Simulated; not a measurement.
## Molecular dynamics, with input and output: GeH$_{5}$O$_{3}$F (part 1 of 3)

- system: GeH$_{5}$O$_{3}$F
- method: RKS B3LYP-D4/def2-SVP

It belongs to a series of runs on one base structure; here: dynamics from the highest image of the converged band. Figures and captions count atoms from 1; the log counts them from 0 in places.

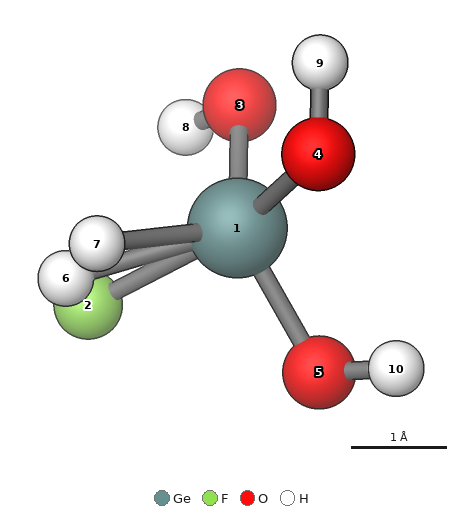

*The starting structure (ball-and-stick view, seen at a tilt; atoms are numbered from 1 in the order of the input). Sticks mark near contacts.*

Input
```yaml
crystal:
  periodic: [false, false, false]
  atoms:
    - { symbol: Ge, position_ang: [-0.032811, -0.090931, -0.066977] }
    - { symbol: F, position_ang: [1.429116, 1.271106, -0.346496] }
    - { symbol: O, position_ang: [0.936598, -0.801571, 1.22289] }
    - { symbol: O, position_ang: [-1.658192, -0.671315, 0.367587] }
    - { symbol: O, position_ang: [0.094178, -0.542525, -1.759189] }
    - { symbol: H, position_ang: [0.321372, 1.769793, -0.071754] }
    - { symbol: H, position_ang: [-0.602086, 1.618611, 0.143325] }
    - { symbol: H, position_ang: [1.836883, -0.444612, 1.199125] }
    - { symbol: H, position_ang: [-1.68722, -0.969126, 1.288349] }
    - { symbol: H, position_ang: [-0.63804, -1.139329, -1.976758] }
basis:
  gaussian: { orbitals: def2-SVP }
hamiltonian:
  xc: b3lyp
  dispersion: d4
md:
  timestep: 0.5
  n_steps: 200
  ensemble: nve
  temperature: 300.0
  initial_velocities: maxwell_boltzmann
  seed: 5013
```

Run as:
```bash
dft run input.yaml --threads 2 --pin off --max-ram 3072MiB --backend cpu --events-out ev --progress --plain --runs-dir out
```

Output
```
Engine: dft, aarch64-unknown-linux-gnu
Functional definition: B3LYP
  parameter a0 = 0.2
  parameter ax = 0.72
  parameter ac = 0.81
  exchange = (1 - a0 - ax)*slater_x + ax*b88_x + a0*exact_x
  correlation = (1 - ac)*vwn_rpa_c + ac*lyp_c
1170 factors; integrals over basis functions are off by at most 5.7e-4 eV
mean field evaluation 1: about -65432.3052 eV, gradient 8.8e1 eV
mean field evaluation 2: about -65405.3483 eV, gradient 1.5e2 eV
mean field evaluation 4: about -65445.1902 eV, gradient 4.7e0 eV
mean field evaluation 8: about -65445.2369 eV, gradient 3.7e-1 eV
mean field evaluation 16: about -65445.2371 eV, gradient 6.4e-5 eV
mean field -65445.23707701 eV, -2405.0681022050 hartree, gradient 6.4e-5 eV, S^2 0.000000; 0 other end points of the search recorded, 0 dependent functions left out
the calculation of the forces begins
reference -65445.23729317 eV, -2405.0681101488 hartree; 35, 35 occupied and 78, 78 virtual orbitals, 1170 factors
md step     0: t =     0.00 fs  T =   300.0 K  F+E_penalty+E_count = -65445.52531346 eV  E_kin = 0.310224 eV  conserved = -65445.21508947 eV  (27 SCF iters)
these checks for a lower state are left out or cut short: starts, cluster_reference, orbital_swaps, neighbouring_geometries, increment
1170 factors; integrals over basis functions are off by at most 5.6e-4 eV
mean field -65445.23030214 eV, -2405.0678532333 hartree, gradient 8.0e-5 eV, S^2 0.000000; 0 other end points of the search recorded, 0 dependent functions left out
the calculation of the forces begins
reference -65445.23051895 eV, -2405.0678612009 hartree; 35, 35 occupied and 78, 78 virtual orbitals, 1170 factors
md step     1: t =     0.50 fs  T =   293.7 K  F+E_penalty+E_count = -65445.51856145 eV  E_kin = 0.303669 eV  conserved = -65445.21489234 eV  (27 SCF iters, 3 dispersion substeps)
[... from here on the SCF iterations and repeated set-up lines of each step are left out, up to the last step ...]
md step     2: t =     1.00 fs  T =   276.9 K  F+E_penalty+E_count = -65445.50086771 eV  E_kin = 0.286361 eV  conserved = -65445.21450657 eV  (27 SCF iters, 3 dispersion substeps)
md step     3: t =     1.50 fs  T =   255.3 K  F+E_penalty+E_count = -65445.47811899 eV  E_kin = 0.264017 eV  conserved = -65445.21410237 eV  (28 SCF iters, 3 dispersion substeps)
md step     4: t =     2.00 fs  T =   234.8 K  F+E_penalty+E_count = -65445.45661415 eV  E_kin = 0.242800 eV  conserved = -65445.21381394 eV  (28 SCF iters, 3 dispersion substeps)
md step     5: t =     2.50 fs  T =   219.7 K  F+E_penalty+E_count = -65445.44089472 eV  E_kin = 0.227179 eV  conserved = -65445.21371536 eV  (27 SCF iters, 3 dispersion substeps)
md step     6: t =     3.00 fs  T =   211.5 K  F+E_penalty+E_count = -65445.43251176 eV  E_kin = 0.218691 eV  conserved = -65445.21382072 eV  (28 SCF iters, 3 dispersion substeps)
md step     7: t =     3.50 fs  T =   208.6 K  F+E_penalty+E_count = -65445.42980648 eV  E_kin = 0.215725 eV  conserved = -65445.21408187 eV  (27 SCF iters, 3 dispersion substeps)
md step     8: t =     4.00 fs  T =   207.3 K  F+E_penalty+E_count = -65445.42870535 eV  E_kin = 0.214314 eV  conserved = -65445.21439177 eV  (27 SCF iters, 3 dispersion substeps)
md step     9: t =     4.50 fs  T =   202.9 K  F+E_penalty+E_count = -65445.42446366 eV  E_kin = 0.209865 eV  conserved = -65445.21459913 eV  (27 SCF iters, 3 dispersion substeps)
md step    10: t =     5.00 fs  T =   192.9 K  F+E_penalty+E_count = -65445.41405542 eV  E_kin = 0.199496 eV  conserved = -65445.21455911 eV  (27 SCF iters, 3 dispersion substeps)
md step    11: t =     5.50 fs  T =   178.0 K  F+E_penalty+E_count = -65445.39834366 eV  E_kin = 0.184114 eV  conserved = -65445.21423000 eV  (27 SCF iters, 3 dispersion substeps)
md step    12: t =     6.00 fs  T =   163.2 K  F+E_penalty+E_count = -65445.38256557 eV  E_kin = 0.168806 eV  conserved = -65445.21376003 eV  (28 SCF iters, 3 dispersion substeps)
md step    13: t =     6.50 fs  T =   155.2 K  F+E_penalty+E_count = -65445.37395152 eV  E_kin = 0.160504 eV  conserved = -65445.21344749 eV  (30 SCF iters, 3 dispersion substeps)
md step    14: t =     7.00 fs  T =   158.3 K  F+E_penalty+E_count = -65445.37722757 eV  E_kin = 0.163699 eV  conserved = -65445.21352815 eV  (30 SCF iters, 3 dispersion substeps)
md step    15: t =     7.50 fs  T =   171.3 K  F+E_penalty+E_count = -65445.39114710 eV  E_kin = 0.177182 eV  conserved = -65445.21396463 eV  (30 SCF iters, 3 dispersion substeps)
md step    16: t =     8.00 fs  T =   188.2 K  F+E_penalty+E_count = -65445.40904117 eV  E_kin = 0.194566 eV  conserved = -65445.21447505 eV  (30 SCF iters, 3 dispersion substeps)
md step    17: t =     8.50 fs  T =   201.3 K  F+E_penalty+E_count = -65445.42297947 eV  E_kin = 0.208209 eV  conserved = -65445.21477086 eV  (30 SCF iters, 3 dispersion substeps)
md step    18: t =     9.00 fs  T =   206.4 K  F+E_penalty+E_count = -65445.42816279 eV  E_kin = 0.213420 eV  conserved = -65445.21474272 eV  (30 SCF iters, 3 dispersion substeps)
md step    19: t =     9.50 fs  T =   203.3 K  F+E_penalty+E_count = -65445.42473462 eV  E_kin = 0.210268 eV  conserved = -65445.21446637 eV  (28 SCF iters, 3 dispersion substeps)
md step    20: t =    10.00 fs  T =   196.0 K  F+E_penalty+E_count = -65445.41676714 eV  E_kin = 0.202666 eV  conserved = -65445.21410120 eV  (30 SCF iters, 3 dispersion substeps)
md step    21: t =    10.50 fs  T =   189.6 K  F+E_penalty+E_count = -65445.40984324 eV  E_kin = 0.196046 eV  conserved = -65445.21379765 eV  (31 SCF iters, 3 dispersion substeps)
md step    22: t =    11.00 fs  T =   188.6 K  F+E_penalty+E_count = -65445.40866748 eV  E_kin = 0.195013 eV  conserved = -65445.21365399 eV  (30 SCF iters, 3 dispersion substeps)
md step    23: t =    11.50 fs  T =   195.1 K  F+E_penalty+E_count = -65445.41545836 eV  E_kin = 0.201751 eV  conserved = -65445.21370717 eV  (31 SCF iters, 3 dispersion substeps)
md step    24: t =    12.00 fs  T =   208.3 K  F+E_penalty+E_count = -65445.42933420 eV  E_kin = 0.215400 eV  conserved = -65445.21393463 eV  (30 SCF iters, 3 dispersion substeps)
md step    25: t =    12.50 fs  T =   224.8 K  F+E_penalty+E_count = -65445.44669256 eV  E_kin = 0.232436 eV  conserved = -65445.21425682 eV  (30 SCF iters, 3 dispersion substeps)
md step    26: t =    13.00 fs  T =   239.8 K  F+E_penalty+E_count = -65445.46253301 eV  E_kin = 0.247991 eV  conserved = -65445.21454242 eV  (30 SCF iters, 3 dispersion substeps)
md step    27: t =    13.50 fs  T =   249.4 K  F+E_penalty+E_count = -65445.47256698 eV  E_kin = 0.257928 eV  conserved = -65445.21463865 eV  (30 SCF iters, 3 dispersion substeps)
md step    28: t =    14.00 fs  T =   252.5 K  F+E_penalty+E_count = -65445.47557539 eV  E_kin = 0.261132 eV  conserved = -65445.21444309 eV  (30 SCF iters, 3 dispersion substeps)
md step    29: t =    14.50 fs  T =   252.3 K  F+E_penalty+E_count = -65445.47486280 eV  E_kin = 0.260859 eV  conserved = -65445.21400335 eV  (30 SCF iters, 3 dispersion substeps)
md step    30: t =    15.00 fs  T =   255.1 K  F+E_penalty+E_count = -65445.47736388 eV  E_kin = 0.263809 eV  conserved = -65445.21355507 eV  (30 SCF iters, 3 dispersion substeps)
md step    31: t =    15.50 fs  T =   267.5 K  F+E_penalty+E_count = -65445.48999328 eV  E_kin = 0.276598 eV  conserved = -65445.21339549 eV  (30 SCF iters, 3 dispersion substeps)
md step    32: t =    16.00 fs  T =   291.6 K  F+E_penalty+E_count = -65445.51522527 eV  E_kin = 0.301582 eV  conserved = -65445.21364319 eV  (30 SCF iters, 3 dispersion substeps)
md step    33: t =    16.50 fs  T =   324.2 K  F+E_penalty+E_count = -65445.54936411 eV  E_kin = 0.335237 eV  conserved = -65445.21412711 eV  (31 SCF iters, 3 dispersion substeps)
md step    34: t =    17.00 fs  T =   358.3 K  F+E_penalty+E_count = -65445.58505408 eV  E_kin = 0.370514 eV  conserved = -65445.21454001 eV  (31 SCF iters, 3 dispersion substeps)
md step    35: t =    17.50 fs  T =   388.0 K  F+E_penalty+E_count = -65445.61586867 eV  E_kin = 0.401192 eV  conserved = -65445.21467659 eV  (31 SCF iters, 3 dispersion substeps)
md step    36: t =    18.00 fs  T =   411.0 K  F+E_penalty+E_count = -65445.63949978 eV  E_kin = 0.424970 eV  conserved = -65445.21452956 eV  (30 SCF iters, 3 dispersion substeps)
md step    37: t =    18.50 fs  T =   429.1 K  F+E_penalty+E_count = -65445.65799658 eV  E_kin = 0.443772 eV  conserved = -65445.21422504 eV  (31 SCF iters, 3 dispersion substeps)
md step    38: t =    19.00 fs  T =   446.8 K  F+E_penalty+E_count = -65445.67589404 eV  E_kin = 0.461978 eV  conserved = -65445.21391649 eV  (29 SCF iters, 3 dispersion substeps)
md step    39: t =    19.50 fs  T =   468.2 K  F+E_penalty+E_count = -65445.69784203 eV  E_kin = 0.484121 eV  conserved = -65445.21372130 eV  (30 SCF iters, 3 dispersion substeps)
md step    40: t =    20.00 fs  T =   496.2 K  F+E_penalty+E_count = -65445.72677532 eV  E_kin = 0.513072 eV  conserved = -65445.21370284 eV  (30 SCF iters, 3 dispersion substeps)
md step    41: t =    20.50 fs  T =   531.0 K  F+E_penalty+E_count = -65445.76291740 eV  E_kin = 0.549047 eV  conserved = -65445.21387058 eV  (31 SCF iters, 3 dispersion substeps)
md step    42: t =    21.00 fs  T =   570.0 K  F+E_penalty+E_count = -65445.80362202 eV  E_kin = 0.589442 eV  conserved = -65445.21418026 eV  (30 SCF iters, 3 dispersion substeps)
md step    43: t =    21.50 fs  T =   608.8 K  F+E_penalty+E_count = -65445.84408920 eV  E_kin = 0.629558 eV  conserved = -65445.21453095 eV  (31 SCF iters, 3 dispersion substeps)
md step    44: t =    22.00 fs  T =   642.3 K  F+E_penalty+E_count = -65445.87899022 eV  E_kin = 0.664214 eV  conserved = -65445.21477664 eV  (31 SCF iters, 3 dispersion substeps)
md step    45: t =    22.50 fs  T =   667.3 K  F+E_penalty+E_count = -65445.90476798 eV  E_kin = 0.689996 eV  conserved = -65445.21477187 eV  (31 SCF iters, 3 dispersion substeps)
md step    46: t =    23.00 fs  T =   684.0 K  F+E_penalty+E_count = -65445.92181307 eV  E_kin = 0.707348 eV  conserved = -65445.21446510 eV  (31 SCF iters, 3 dispersion substeps)
md step    47: t =    23.50 fs  T =   697.3 K  F+E_penalty+E_count = -65445.93508856 eV  E_kin = 0.721099 eV  conserved = -65445.21398962 eV  (31 SCF iters, 3 dispersion substeps)
md step    48: t =    24.00 fs  T =   714.0 K  F+E_penalty+E_count = -65445.95196318 eV  E_kin = 0.738328 eV  conserved = -65445.21363554 eV  (31 SCF iters, 3 dispersion substeps)
md step    49: t =    24.50 fs  T =   739.0 K  F+E_penalty+E_count = -65445.97782614 eV  E_kin = 0.764178 eV  conserved = -65445.21364839 eV  (30 SCF iters, 3 dispersion substeps)
md step    50: t =    25.00 fs  T =   772.1 K  F+E_penalty+E_count = -65446.01246309 eV  E_kin = 0.798445 eV  conserved = -65445.21401790 eV  (31 SCF iters, 3 dispersion substeps)
md step    51: t =    25.50 fs  T =   808.2 K  F+E_penalty+E_count = -65446.05021576 eV  E_kin = 0.835728 eV  conserved = -65445.21448753 eV  (31 SCF iters, 3 dispersion substeps)
md step    52: t =    26.00 fs  T =   840.4 K  F+E_penalty+E_count = -65446.08377404 eV  E_kin = 0.868997 eV  conserved = -65445.21477683 eV  (31 SCF iters, 3 dispersion substeps)
md step    53: t =    26.50 fs  T =   864.2 K  F+E_penalty+E_count = -65446.10844835 eV  E_kin = 0.893682 eV  conserved = -65445.21476607 eV  (31 SCF iters, 3 dispersion substeps)
md step    54: t =    27.00 fs  T =   879.6 K  F+E_penalty+E_count = -65446.12413463 eV  E_kin = 0.909622 eV  conserved = -65445.21451252 eV  (31 SCF iters, 3 dispersion substeps)
md step    55: t =    27.50 fs  T =   890.1 K  F+E_penalty+E_count = -65446.13457732 eV  E_kin = 0.920415 eV  conserved = -65445.21416210 eV  (30 SCF iters, 3 dispersion substeps)
md step    56: t =    28.00 fs  T =   900.6 K  F+E_penalty+E_count = -65446.14516368 eV  E_kin = 0.931301 eV  conserved = -65445.21386223 eV  (31 SCF iters, 3 dispersion substeps)
md step    57: t =    28.50 fs  T =   915.7 K  F+E_penalty+E_count = -65446.16058406 eV  E_kin = 0.946866 eV  conserved = -65445.21371854 eV  (28 SCF iters, 3 dispersion substeps)
md step    58: t =    29.00 fs  T =   937.4 K  F+E_penalty+E_count = -65446.18311483 eV  E_kin = 0.969337 eV  conserved = -65445.21377804 eV  (31 SCF iters, 3 dispersion substeps)
md step    59: t =    29.50 fs  T =   964.9 K  F+E_penalty+E_count = -65446.21182728 eV  E_kin = 0.997799 eV  conserved = -65445.21402820 eV  (31 SCF iters, 3 dispersion substeps)
md step    60: t =    30.00 fs  T =   994.5 K  F+E_penalty+E_count = -65446.24280604 eV  E_kin = 1.028413 eV  conserved = -65445.21439299 eV  (30 SCF iters, 3 dispersion substeps)
md step    61: t =    30.50 fs  T =  1020.9 K  F+E_penalty+E_count = -65446.27040444 eV  E_kin = 1.055667 eV  conserved = -65445.21473722 eV  (28 SCF iters, 3 dispersion substeps)
md step    62: t =    31.00 fs  T =  1039.1 K  F+E_penalty+E_count = -65446.28940612 eV  E_kin = 1.074508 eV  conserved = -65445.21489800 eV  (27 SCF iters, 3 dispersion substeps)
md step    63: t =    31.50 fs  T =  1047.1 K  F+E_penalty+E_count = -65446.29754399 eV  E_kin = 1.082786 eV  conserved = -65445.21475845 eV  (28 SCF iters, 3 dispersion substeps)
md step    64: t =    32.00 fs  T =  1047.2 K  F+E_penalty+E_count = -65446.29719541 eV  E_kin = 1.082846 eV  conserved = -65445.21434991 eV  (27 SCF iters, 3 dispersion substeps)
md step    65: t =    32.50 fs  T =  1045.2 K  F+E_penalty+E_count = -65446.29475296 eV  E_kin = 1.080855 eV  conserved = -65445.21389766 eV  (28 SCF iters, 3 dispersion substeps)
md step    66: t =    33.00 fs  T =  1047.7 K  F+E_penalty+E_count = -65446.29713275 eV  E_kin = 1.083424 eV  conserved = -65445.21370851 eV  (28 SCF iters, 3 dispersion substeps)
md step    67: t =    33.50 fs  T =  1057.3 K  F+E_penalty+E_count = -65446.30722493 eV  E_kin = 1.093296 eV  conserved = -65445.21392848 eV  (28 SCF iters, 3 dispersion substeps)
md step    68: t =    34.00 fs  T =  1070.9 K  F+E_penalty+E_count = -65446.32176080 eV  E_kin = 1.107351 eV  conserved = -65445.21440994 eV  (28 SCF iters, 3 dispersion substeps)
md step    69: t =    34.50 fs  T =  1081.8 K  F+E_penalty+E_count = -65446.33347249 eV  E_kin = 1.118630 eV  conserved = -65445.21484241 eV  (28 SCF iters, 3 dispersion substeps)
md step    70: t =    35.00 fs  T =  1083.8 K  F+E_penalty+E_count = -65446.33572716 eV  E_kin = 1.120736 eV  conserved = -65445.21499155 eV  (28 SCF iters, 3 dispersion substeps)
md step    71: t =    35.50 fs  T =  1074.7 K  F+E_penalty+E_count = -65446.32612621 eV  E_kin = 1.111300 eV  conserved = -65445.21482604 eV  (28 SCF iters, 3 dispersion substeps)
md step    72: t =    36.00 fs  T =  1056.7 K  F+E_penalty+E_count = -65446.30713434 eV  E_kin = 1.092665 eV  conserved = -65445.21446909 eV  (27 SCF iters, 3 dispersion substeps)
md step    73: t =    36.50 fs  T =  1034.9 K  F+E_penalty+E_count = -65446.28428517 eV  E_kin = 1.070194 eV  conserved = -65445.21409080 eV  (29 SCF iters, 3 dispersion substeps)
md step    74: t =    37.00 fs  T =  1015.1 K  F+E_penalty+E_count = -65446.26354662 eV  E_kin = 1.049718 eV  conserved = -65445.21382893 eV  (28 SCF iters, 3 dispersion substeps)
md step    75: t =    37.50 fs  T =  1001.2 K  F+E_penalty+E_count = -65446.24911141 eV  E_kin = 1.035355 eV  conserved = -65445.21375610 eV  (28 SCF iters, 3 dispersion substeps)
md step    76: t =    38.00 fs  T =   994.4 K  F+E_penalty+E_count = -65446.24218854 eV  E_kin = 1.028310 eV  conserved = -65445.21387809 eV  (28 SCF iters, 3 dispersion substeps)
md step    77: t =    38.50 fs  T =   992.9 K  F+E_penalty+E_count = -65446.24088845 eV  E_kin = 1.026747 eV  conserved = -65445.21414112 eV  (29 SCF iters, 3 dispersion substeps)
md step    78: t =    39.00 fs  T =   992.8 K  F+E_penalty+E_count = -65446.24110126 eV  E_kin = 1.026660 eV  conserved = -65445.21444114 eV  (28 SCF iters, 3 dispersion substeps)
md step    79: t =    39.50 fs  T =   989.8 K  F+E_penalty+E_count = -65446.23818733 eV  E_kin = 1.023545 eV  conserved = -65445.21464214 eV  (28 SCF iters, 3 dispersion substeps)
md step    80: t =    40.00 fs  T =   981.1 K  F+E_penalty+E_count = -65446.22914001 eV  E_kin = 1.014525 eV  conserved = -65445.21461464 eV  (31 SCF iters, 3 dispersion substeps)
md step    81: t =    40.50 fs  T =   967.3 K  F+E_penalty+E_count = -65446.21454554 eV  E_kin = 1.000234 eV  conserved = -65445.21431172 eV  (30 SCF iters, 3 dispersion substeps)
md step    82: t =    41.00 fs  T =   952.9 K  F+E_penalty+E_count = -65446.19921264 eV  E_kin = 0.985374 eV  conserved = -65445.21383826 eV  (30 SCF iters, 3 dispersion substeps)
md step    83: t =    41.50 fs  T =   944.8 K  F+E_penalty+E_count = -65446.19043976 eV  E_kin = 0.976991 eV  conserved = -65445.21344872 eV  (31 SCF iters, 3 dispersion substeps)
md step    84: t =    42.00 fs  T =   948.4 K  F+E_penalty+E_count = -65446.19413960 eV  E_kin = 0.980745 eV  conserved = -65445.21339422 eV  (31 SCF iters, 3 dispersion substeps)
md step    85: t =    42.50 fs  T =   964.6 K  F+E_penalty+E_count = -65446.21115156 eV  E_kin = 0.997442 eV  conserved = -65445.21370946 eV  (27 SCF iters, 3 dispersion substeps)
md step    86: t =    43.00 fs  T =   988.9 K  F+E_penalty+E_count = -65446.23673287 eV  E_kin = 1.022556 eV  conserved = -65445.21417678 eV  (28 SCF iters, 3 dispersion substeps)
md step    87: t =    43.50 fs  T =  1014.7 K  F+E_penalty+E_count = -65446.26377013 eV  E_kin = 1.049262 eV  conserved = -65445.21450827 eV  (31 SCF iters, 3 dispersion substeps)
```

Cost: the B3LYP-D4/def2-SVP dynamics run behind this (10 atoms in its input) took 10 min on 2 threads of Arm Neoverse V1, with a peak memory of 0.28 GiB. The host was shared with other jobs. The program was a development build.
